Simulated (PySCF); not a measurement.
# C5H14Al2O2: what the fields show

```xyz
23

C     2.3472   -1.1165    1.3036
C     1.7179   -0.4028    0.3715
C     2.4751    0.2310   -0.7640
Al   -0.2280   -0.4074    0.7749
O    -1.3113   -0.8785   -0.6503
C    -1.3756   -2.1059   -1.3543
Al   -2.1382    0.7363   -0.8629
O    -1.0857    1.2178    0.5519
C    -0.8809    2.4337    1.2493
H     1.7769   -1.5571    2.1125
H     3.4148   -1.2950    1.3261
H     2.4251    1.3171   -0.6769
H     2.0117   -0.0362   -1.7143
H     3.5224   -0.0736   -0.7753
H    -0.7695   -1.0843    2.0482
H    -2.2823   -2.6488   -1.0842
H    -0.5055   -2.7156   -1.1004
H    -1.3849   -1.9171   -2.4291
H    -3.6244    0.6606   -0.4553
H    -1.6318    1.4163   -2.1568
H    -0.9028    3.2703    0.5491
H    -1.6638    2.5775    1.9952
H     0.0890    2.4051    1.7513
```

Geometry: GFN2-xTB.

Method: PySCF 2.14.0, PBE0/pcSseg-1, SCF density, gas phase, non-relativistic.

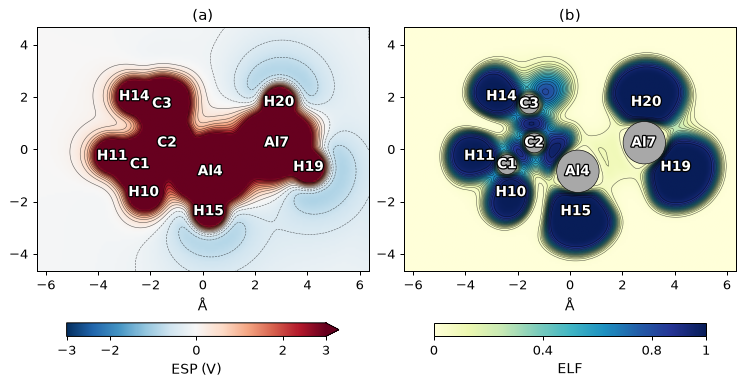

Figure 1. (a) molecular electrostatic potential; (b) electron localisation function on the plane of atoms H19, Al7 and H20. Grey discs cover the atomic cores in the ELF map.

Q: Interpret the plot.

A:
- Atoms in the plane: C, Al and H.
- C–C (1.33 Å): the ELF peaks at about 0.90 between the atoms (a multiple bond).
- C–Al (1.99 Å): the ELF peaks at about 0.95 between the atoms, as expected for a shared but strongly polarised pair.
- C–H (1.08 Å): the ELF climbs to about 1 towards the hydrogen, as it does in any bond to H: a covalent bond by its length.
- C–C (1.50 Å): the ELF peaks at about 0.95 between the atoms; a covalent bond.
- Al–H (1.54 Å): the ELF climbs to about 1 towards the hydrogen.
- In this plane, outside the dense part of the molecule, the potential is most negative (−0.9 V) near H19.

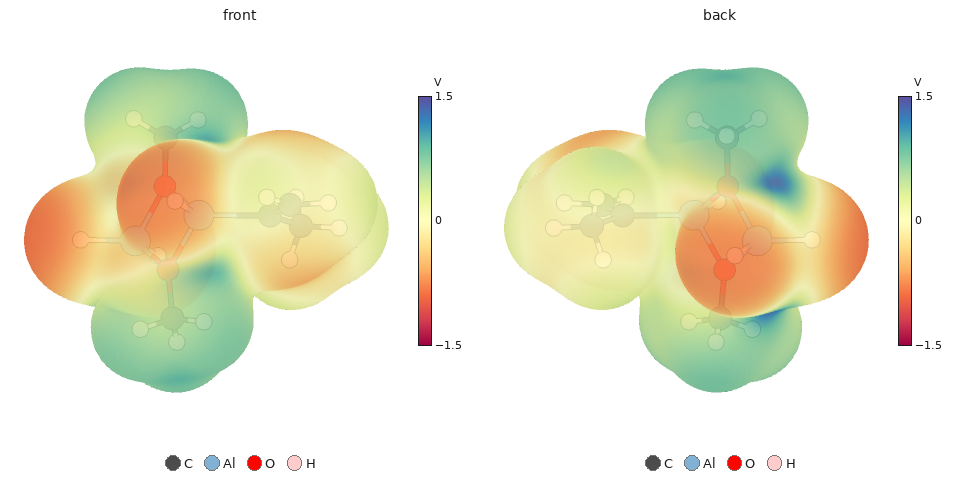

Figure 2. The molecular electrostatic potential painted on the density surface at 0.001 e/bohr³, seen from the front and from behind; red is negative and blue positive.

Q: Which sites attract a positive test charge, and which a negative one?

A: A positive charge is drawn to the negative regions and a negative charge to the positive ones. The most negative region (about −0.8 V) lies over H19 and H20, the most positive (about +1.2 V) over Al7.

Q: How polar is the molecule by this calculation?

A: Its dipole moment is 0.69 D.

Timing: the PBE0/pcSseg-1 NMR shielding run behind this (23 atoms in its input) took 2.2 min of wall time on one thread of Arm Neoverse N1, with a peak memory of 1.1 GiB. The host was shared with other jobs.
